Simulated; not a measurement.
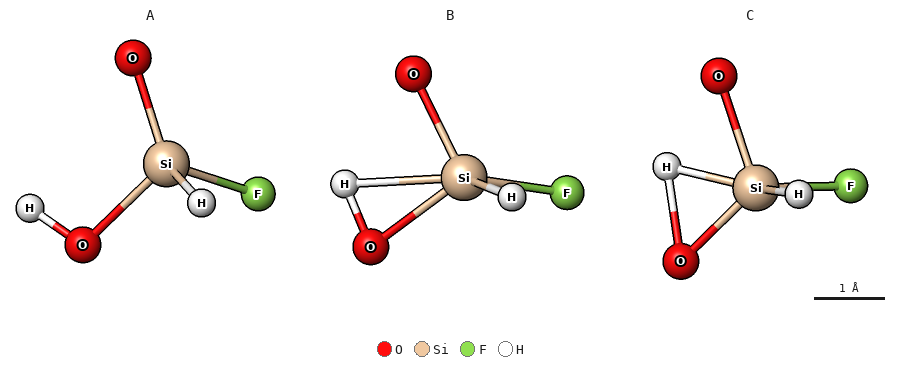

3 geometries from one relaxation of SiH$_{2}$O$_{2}$F (charge −1), in shuffled order. The picture is a ball-and-stick view, seen at a tilt.

All numbers below come from RKS PBE-D4/def2-SVPD. Settings: force threshold 0.03 eV/Å; at most 250 steps.

**Put them in the order of the run, from the start to the converged end.**

C, B, A. They are steps 0, 5, 12, at +60.4 kcal/mol, +15.2 kcal/mol relative to the last. An H atom moves most after the best rigid fit: 0.82 Å. Largest moves by element: H 0.82 Å, Si 0.38 Å, O 0.35 Å, F 0.16 Å. Among the contacts that change: H–Si 1.420 → 2.205 Å, H–O 1.380 → 0.974 Å, O–Si 1.549 → 1.734 Å, O–Si 1.687 → 1.587 Å. Bonds break: H–Si (1.42 → 2.21 Å). Bond angles that change, for instance: O–Si–H 103.8° → 119.2°, O–Si–F 116.5° → 101.4°, O–Si–H 118.0° → 103.1°. The energy falls by 60.4 kcal/mol in 12 geometry steps. Largest force component: 8.1 eV/Å at the start, 0.0091 eV/Å at the end. The run took 19 s on 2 threads of Arm Neoverse V2 (shared host).
